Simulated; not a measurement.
## Single-point calculation, with input and output: PtSe2

The run: single-point calculation of PtSe2 (Fm-3m, 3 atoms in the cell). Method and program: DFT, r2SCAN+rVV10, plane waves, PAW, no spin polarisation.

The structure was built on a prototype by a generator. The geometry comes from this level: r2scan-rvv10.

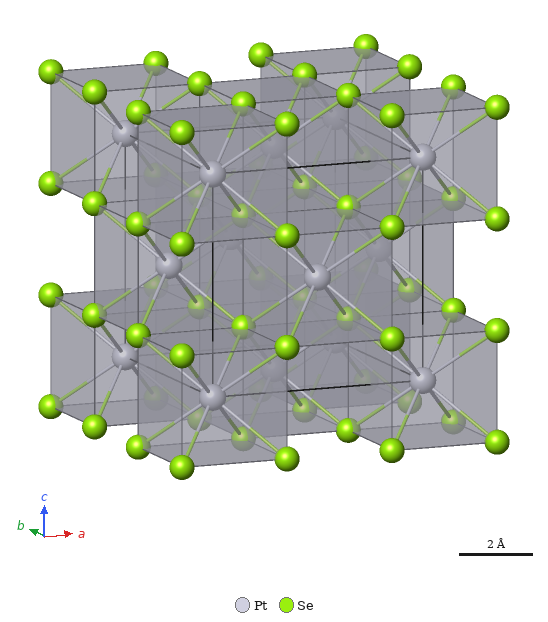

Fig. 1: The structure (polyhedral view of the cell 4 times as large as that of the calculation, set on its symmetry axes, seen slightly off an axis; polyhedra are completed across the faces of the cell). An atom can appear more than once, as a periodic image.

Input file:
```yaml
crystal:
  lattice:
    - [0.0, 3.1184896075, 3.1184896075]
    - [3.1184896075, 0.0, 3.1184896075]
    - [3.1184896075, 3.1184896075, 0.0]
  atoms:
    - { symbol: Pt, position: [0.0, 0.0, 0.0] }
    - { symbol: Se, position: [0.25, 0.25, 0.25] }
    - { symbol: Se, position: [0.75, 0.75, 0.75] }
kpoints:
  mp_grid: { grid: [8, 8, 8] }
  band_path:
    path:
      - [0.0, 0.0, 0.0]
      - [0.5, 0.0, 0.5]
      - [0.625, 0.25, 0.625]
      - [0.375, 0.375, 0.75]
      - [0.5, 0.5, 0.5]
      - [0.5, 0.25, 0.75]
    npoints: 1
hamiltonian:
  xc: r2scan
  dispersion: rvv10
scf:
  occupations: { method: fermi_dirac, width: 0.03 }
  n_extra_bands: 4
output:
  forces: true
  stress: true
  eigenvalues: true
```

Hardware: 2 threads of Arm Neoverse V1, 24 GiB of memory available, shared host.

Launch command:
```bash
dft run input.yaml --threads 2 --pin off --max-ram 2211MiB --backend cpu --events-out ev --progress --plain --runs-dir out
```

What the program printed:
```
scf.n_extra_bands = 4 over 25 filled bands (N_el = 50.0): the run solves 29 bands
Engine: dft, aarch64-unknown-linux-gnu
Pseudopotentials: kind: paw
Pseudopotential: Pt, paw, valence charge 18, recommended cutoff 500 eV (meta_gga), Pt.paw
Pseudopotential: Se, paw, valence charge 16, recommended cutoff 500 eV (meta_gga), Se.paw
Functional definition: r2SCAN+rVV10
  parameter k0 = 0.174
  parameter k1 = 0.065
  parameter a1 = 4.9479
  exchange = r2scan_x(k0 = k0, k1 = k1, a1 = a1)
  correlation = r2scan_c + rvv10(11.95, 0.0093)
Crystal: 3 atoms, lattice volume = 60.654 Å³
Basis set: ecut = 500 eV, 1471 PW (Γ), exchange–correlation on 144×144×144 points (64 copies of the dense FFT grid, shifted against one another)
Bands: 29, of which v1, the nominal top of the filled ones, is band 25 counted from 1 (24 counted from 0)
Symmetry: 48 space group operations
Space group: Fm-3m (ITA 225), of the structure as read, at distance tolerance 3.9e-5 Å
k-points: 29 of 512
Non-local potential: Pt, projectors of the file, l = 0: 3, l = 1: 2, l = 2: 2, l = 3: 1
Non-local potential: Se, projectors of the file, l = 0: 2, l = 1: 2, l = 2: 3, l = 3: 1
PAW form: soft (Blöchl's): semilocal exchange-correlation on the pseudo side does not see the compensation charge
rVV10 density: all electrons in the spheres
PAW frozen core: Pt, regenerated for the run's functional (the file was generated under x = pbe(κ = 0.804, μ = 0.2195149727645171), c = pbe(β = 0.06672455060314922))
PAW frozen core: Se, regenerated for the run's functional (the file was generated under x = pbe(κ = 0.804, μ = 0.2195149727645171), c = pbe(β = 0.06672455060314922))
PAW one-centre angular grid: Pt, 590 points (default); XC on 160 Gauss nodes
PAW one-centre angular grid: Se, 590 points (default); XC on 160 Gauss nodes
Initial density: superposition of atomic densities (neutral atoms: chi_scale 0, normalization atom), corrected by the library's trained network
Initial wavefunctions: pseudopotential atomic-orbital guess
Functional: x = r2scan, c = r2scan + rvv10(b = 11.95, C = 0.0093); τ floored in thin density (d = 2e-4 eV/Å³)
SCF iter   1: F=—  HF=-23486.975009 eV  |F-HF|=—  |Δ(HF+E_count)|=         —  Δρ=7.59e-3  dr2=3.01e-2  dr2_τ=1.34e-2  ethr=1.77e-3  ⟨swp⟩=6.0  Hψ=3130  notcnv=0
preconditioner: auto → LDOS  [metal: Δε(μ)=0.008 eV  Ē_g=8.891 eV  σ=0.030 eV  W_gap=0.07  n_scr=14 (ndim 8)  ℏωp=22.4 eV  f_vac=0.068  D(μ)=5.61/eV (n_scr^D=64)  β→1.0]
SCF iter   2: F=—  HF=-23486.989746 eV  |F-HF|=—  |Δ(HF+E_count)|=   1.47e-2  Δρ=1.81e-3  dr2=3.46e-3  dr2_τ=5.33e-4  ethr=6.02e-5  ⟨swp⟩=2.0  Hψ=1758  notcnv=0
SCF iter   3: F=—  HF=-23486.989634 eV  |F-HF|=—  |Δ(HF+E_count)|=   1.12e-4  Δρ=9.56e-4  dr2=7.62e-4  dr2_τ=4.41e-5  ethr=6.92e-6  ⟨swp⟩=2.0  Hψ=1566  notcnv=0
SCF iter   4: F=—  HF=-23486.989321 eV  |F-HF|=—  |Δ(HF+E_count)|=   3.13e-4  Δρ=6.95e-4  dr2=4.37e-4  dr2_τ=4.47e-6  ethr=1.52e-6  ⟨swp⟩=2.0  Hψ=1433  notcnv=0
SCF iter   5: F=—  HF=-23486.989274 eV  |F-HF|=—  |Δ(HF+E_count)|=   4.70e-5  Δρ=2.04e-4  dr2=3.43e-5  dr2_τ=4.34e-7  ethr=8.73e-7  ⟨swp⟩=1.8  Hψ=1026  notcnv=0
SCF iter   6: F=—  HF=-23486.989277 eV  |F-HF|=—  |Δ(HF+E_count)|=   2.80e-6  Δρ=5.34e-5  dr2=2.28e-6  dr2_τ=1.05e-7  ethr=6.87e-8  ⟨swp⟩=1.6  Hψ=861  notcnv=0
SCF iter   7: F=-23486.989277 eV  HF=-23486.989277 eV  |F-HF|=4.23e-8  |Δ(HF+E_count)|=   4.49e-7  Δρ=8.40e-6  dr2=2.42e-8  dr2_τ=7.01e-9  ethr=2.00e-10  ⟨swp⟩=3.0  Hψ=3526  notcnv=0
SCF 1 converged in 7 iterations: F = -23486.989277 eV  dr2 = 2.42e-8
  greatest PAW one-centre occupation: 1.000 electrons in one spin orbital (limit 2), on the Pt atom at site 0 (counted from 0), in its partial waves of l = 0
```

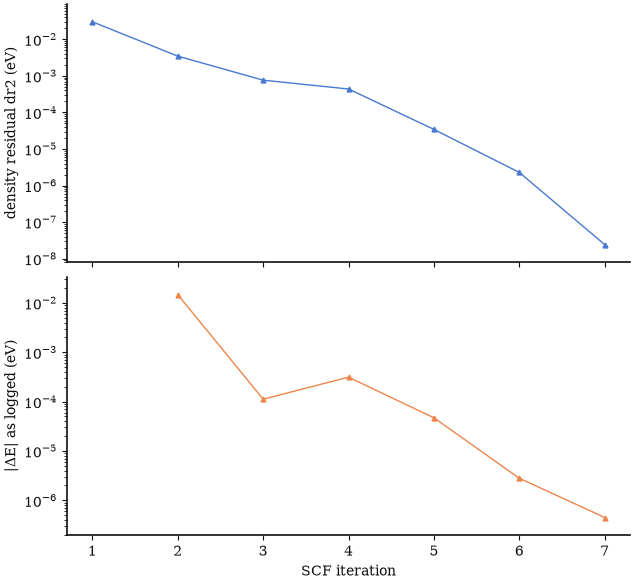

Fig. 2: Convergence of the self-consistent field: density residual dr2 and size of the energy change against the SCF iteration. The residual falls at every step.

```
NSCF: frozen V_eff on 6 k-points
SCF converged after 7 iterations
Free energy (F): -23486.989277 eV
Harris-Foulkes:  -23486.989277 eV  (|F-HF|=4.23e-8)
Internal energy: -23486.971826 eV  (E = F + TS)
E sigma→0 (E₀):  -23486.980552 eV
Entropy (-TS):   -0.017451 eV (-5.817 meV/atom)
Fermi energy:    13.789849 eV
--- Per-component energies (eV) ---
  E_band       = -991.813077
  E_kinetic    = 871.624274
  E_local      = -6450.653129  (includes V_loc(G=0)·N_el)
  E_nonlocal   = -984.483076
  E_hartree    = 2986.673603
  E_xc         = -439.378290
  E_vxc        = -546.233711  (∫ρ·V_xc dr)
  E_paw        = -13331.807685  (= ΣΔE_a)
  E_vpaw       = 112.389985  (= ΣTr[D̂ρ^β])
  E_aug_tail   = -0.000303  (compensation charges beyond the density's cutoff)
  E_vtau       = 32.188694  (kinetic-family band-sum trace: ∫τ·v_τ [+ j·A + Jᵃ·Aᵃ] dr)
  E_ewald      = -6135.186186
  E_core_change = -3.761035  (= ΣΔE_core)
  E_smearing   = -0.017451  (= −TS)
  E_closure    = 0.000000  (closes the sum)
  Σ components = -23486.989277   (vs F -23486.989277, Δ=0.00e0)
--- Forces (eV/Å), atoms counted from 1 ---
  atom   1  Pt     0.00000000    -0.00000000     0.00000000
  atom   2  Se     0.00000000    -0.00000000    -0.00000000
  atom   3  Se    -0.00000000     0.00000000     0.00000000
  max |Σ_I F_I| component: 9.25e-18 eV/Å
--- Stress (GPa, compression-positive) ---
       -0.125897       0.000000      -0.000000
        0.000000      -0.125897       0.000000
        0.000000      -0.000000      -0.125897
  P = ⅓ Tr σ = -0.1259 GPa (-1.259 kbar)
--- Band table (eV; the first three rows and the last of 29) ---
  k-point 0: bands = ["-87.7566", "-41.3906", "-41.3906", "-41.3906", "-36.4616", "-36.4616", "-36.4569", "-36.4569", "-36.4569", "-36.4538", "-36.4538", "-36.4538", "-36.4482", "-36.4482", "-3.2442", "1.0058", "6.4765", "6.4765", "6.4765", "9.5381", "9.5381", "12.2651", "12.2651", "12.2651", "13.8242", "13.8242", "13.8242", "15.8108", "17.1837"]
  k-point 1: bands = ["-87.7566", "-41.3908", "-41.3906", "-41.3906", "-36.4611", "-36.4611", "-36.4570", "-36.4568", "-36.4568", "-36.4539", "-36.4539", "-36.4538", "-36.4487", "-36.4487", "-3.1032", "0.7390", "6.5722", "6.5722", "6.9072", "9.4326", "9.4326", "11.1490", "12.0314", "12.0314", "13.4263", "13.7662", "13.7662", "16.3625", "17.6761"]
  k-point 2: bands = ["-87.7566", "-41.3911", "-41.3907", "-41.3907", "-36.4596", "-36.4596", "-36.4571", "-36.4565", "-36.4565", "-36.4542", "-36.4542", "-36.4541", "-36.4501", "-36.4501", "-2.7014", "0.1268", "6.8226", "6.8226", "7.9380", "9.2542", "9.2542", "9.4661", "11.3358", "11.3358", "12.5511", "13.7978", "13.7978", "17.0178", "18.8700"]
  k-point 28: bands = ["-87.7566", "-41.3913", "-41.3913", "-41.3909", "-36.4586", "-36.4586", "-36.4572", "-36.4563", "-36.4555", "-36.4555", "-36.4548", "-36.4546", "-36.4511", "-36.4511", "-1.1267", "-1.1267", "5.5002", "6.3629", "8.3946", "8.3946", "8.7900", "9.8289", "10.5078", "12.1648", "12.1648", "13.7672", "15.5454", "16.7374", "18.8944"]
```

File bands.tsv:
```
# k_distance	band_0	band_1	band_2	band_3	band_4	band_5	band_6	band_7	band_8	band_9	band_10	band_11	band_12	band_13	band_14	band_15	band_16	band_17	band_18	band_19	band_20	band_21	band_22	band_23	band_24	band_25	band_26	band_27	band_28
# fermi_ev = 13.789849
# lock_threshold_ev = 1e-6
# [0, 0, 0] at k_distance = 0.000000
# [0.5, 0, 0.5] at k_distance = 1.007408
# [0.625, 0.25, 0.625] at k_distance = 1.363581
# [0.375, 0.375, 0.75] at k_distance = 1.980490
# [0.5, 0.5, 0.5] at k_distance = 2.597399
# [0.5, 0.25, 0.75] at k_distance = 3.309745
# levels_relative_to = fermi_ev
# free_energy_ev = -23486.989277
# largest_residual_norms_ev = 9.653e-4 1.035e-3 1.403e-3 1.651e-3 3.270e-4 4.252e-4 3.619e-4 3.584e-4 6.833e-4 3.264e-4 3.050e-4 4.745e-4 4.136e-4 4.080e-4 7.859e-4 5.079e-4 1.035e-3 1.471e-3 9.251e-4 7.524e-4 1.200e-3 1.771e-3 1.978e-3 1.018e-3 1.147e-3 1.585e-3 1.453e-3 7.359e-4 1.416e-3
0.000000	-101.546461	-55.180426	-55.180426	-55.180426	-50.251437	-50.251437	-50.246709	-50.246709	-50.246709	-50.243626	-50.243626	-50.243626	-50.238027	-50.238027	-17.034052	-12.784045	-7.313392	-7.313392	-7.313392	-4.251767	-4.251767	-1.524773	-1.524773	-1.524773	0.034356	0.034356	0.034356	2.020939	3.393859
1.007408	-101.546446	-55.181492	-55.180797	-55.180797	-50.251194	-50.248136	-50.246820	-50.245646	-50.245646	-50.245046	-50.245046	-50.243420	-50.242613	-50.238165	-15.335360	-14.404736	-8.816187	-6.235551	-6.235551	-5.021658	-5.021658	-4.154722	-3.902962	-2.825812	0.372348	1.297965	1.297965	1.800956	6.904859
1.363581	-101.546446	-55.181289	-55.181012	-55.180728	-50.249278	-50.247480	-50.247327	-50.245724	-50.245349	-50.245301	-50.245153	-50.244047	-50.241941	-50.240097	-15.098742	-14.767616	-8.390026	-6.753915	-6.037686	-5.365787	-4.768220	-3.809182	-3.633093	-2.313193	-0.893829	0.686285	0.874201	2.616454	6.337791
1.980490	-101.546446	-55.181289	-55.181012	-55.180728	-50.249278	-50.247480	-50.247327	-50.245724	-50.245349	-50.245301	-50.245153	-50.244047	-50.241941	-50.240097	-15.098742	-14.767616	-8.390026	-6.753915	-6.037686	-5.365787	-4.768220	-3.809182	-3.633093	-2.313193	-0.893829	0.686285	0.874201	2.616454	6.337791
2.597399	-101.546449	-55.181435	-55.180594	-55.180594	-50.245900	-50.245696	-50.245696	-50.245493	-50.244880	-50.244880	-50.244730	-50.244730	-50.244643	-50.244643	-15.342039	-14.960904	-6.570665	-6.570665	-6.003090	-4.102499	-4.102499	-4.092557	-4.092557	-4.001516	-2.629017	0.143899	0.143899	4.679870	6.318617
3.309745	-101.546446	-55.181141	-55.181141	-55.180792	-50.248432	-50.248432	-50.247017	-50.246166	-50.245346	-50.245346	-50.244642	-50.244424	-50.240965	-50.240965	-14.916595	-14.916595	-8.289685	-7.426983	-5.395231	-5.395231	-4.999897	-3.960918	-3.282088	-1.625088	-1.625088	-0.022643	1.755593	2.947520	5.104520
```

Results in brief:

```tsv
quantity	value
outcome	converged
space group (tolerance 0.01 Å)	Fm-3m (225)
electrons treated	50
free energy	−23486.9893 eV
Fermi energy	13.790 eV
band gap	none (metallic)
pressure	−0.13 GPa
largest force (length of the vector)	under 0.001 eV/Å
wall time	7.1 s (CPU time 14 s)
peak memory	0.59 GiB
```

Remarks:

Spin–orbit coupling is left out, which matters for Pt.
